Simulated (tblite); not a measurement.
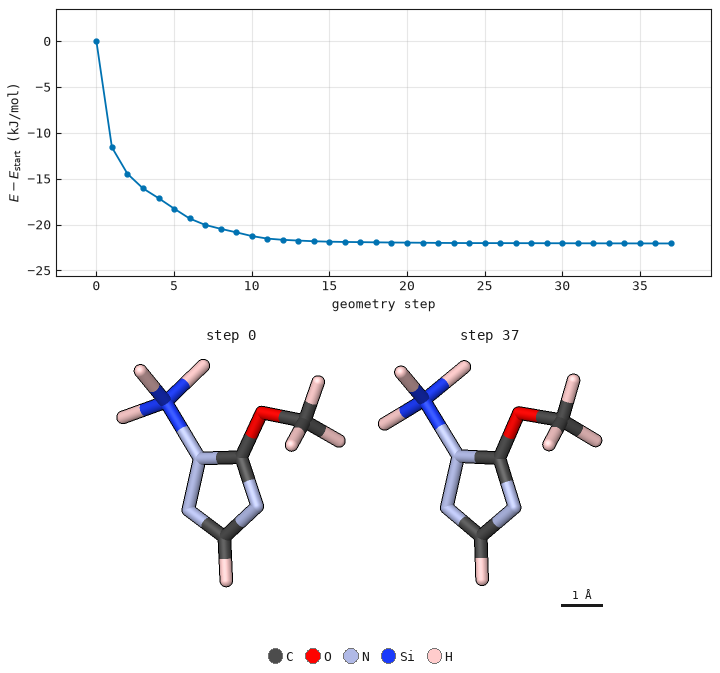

First and last geometry of a relaxation of C₃H₇N₃OSi, with the history of the run. A stick model, seen from a free direction.

All numbers below come from GFN2-xTB geometry optimisation, gas phase in tblite. 

### What do the curves and the structures tell?

It converged. The largest move after the best rigid fit is that of an H atom, 0.20 Å. Largest moves by element: H 0.20 Å, N 0.06 Å, C 0.05 Å, Si 0.05 Å, O 0.04 Å. Some distances before and after: H–Si 1.493 → 1.462 Å, C–N 1.331 → 1.301 Å, C–H 1.087 → 1.070 Å, C–N 1.372 → 1.357 Å. Among the angles between lasting bonds that change: N–Si–H 111.7° → 103.1°, H–Si–H 107.3° → 114.2°, H–Si–H 108.2° → 114.1°. The energy falls by 22.1 kJ/mol in 37 geometry steps.

```csv
step,"E − E(0), kJ/mol"
0,0.00
1,-11.58
2,-14.47
3,-16.06
4,-17.12
5,-18.26
6,-19.34
7,-20.04
8,-20.47
9,-20.85
10,-21.25
11,-21.53
13,-21.75
14,-21.82
16,-21.90
17,-21.92
19,-21.96
20,-21.97
21,-21.99
23,-22.01
24,-22.02
26,-22.03
27,-22.03
28,-22.03
30,-22.04
31,-22.04
33,-22.05
34,-22.05
36,-22.06
37,-22.06
```
